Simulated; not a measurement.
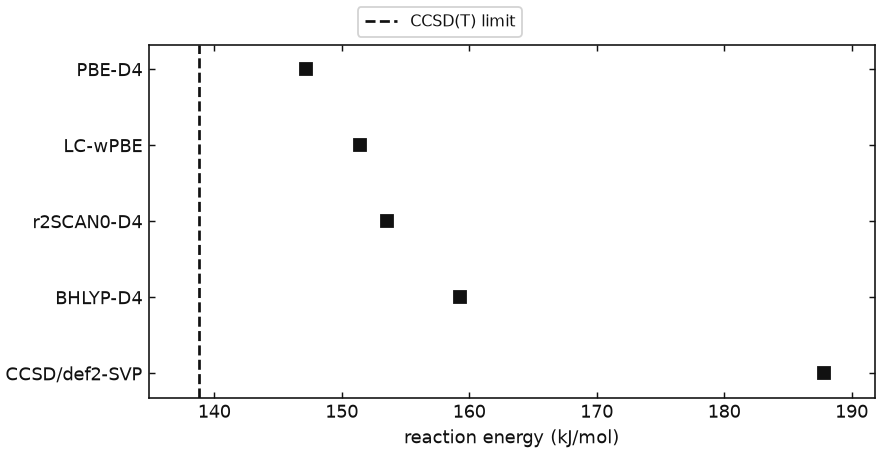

Electronic reaction energy of NaLi ([Li][Na]) + C₇H₈ (Cc1ccccc1) → C₆H₅Li ([Li][c]1ccccc1) + CH₃Na ([CH3][Na]) (SMILES in brackets) at several levels (functionals in def2-TZVPP unless a basis is named), isolated molecules at PBE0-D4 triple-zeta geometries, minima by their frequencies, no zero-point or thermal terms. The line is frozen-core CCSD(T) at the basis limit (MP2 extrapolated from triple and quadruple zeta, plus CCSD(T) less MP2 in a smaller set). No dispersion term is added to LC-wPBE. The distance of CCSD/def2-SVP to the limit includes basis error. The limit lies 10.7 kJ/mol from CCSD(T)/def2-TZVPP, so the line itself is uncertain by a part of that.

> What range do the values span, the line included?

From 138.8 kJ/mol (CCSD(T) limit) to 187.9 kJ/mol (CCSD/def2-SVP).

> What do zero-point energy and temperature add?

Zero-point change −17.0 kJ/mol; at 298.15 K and 1 bar the CCSD(T) limit plus thermal terms gives an enthalpy of reaction of 123.2 and a free energy of 122.4 kJ/mol (harmonic PBE0-D4 modes, ideal gas).

Note: outer-core shells are correlated without core-valence functions, which makes the correlated values less sure.
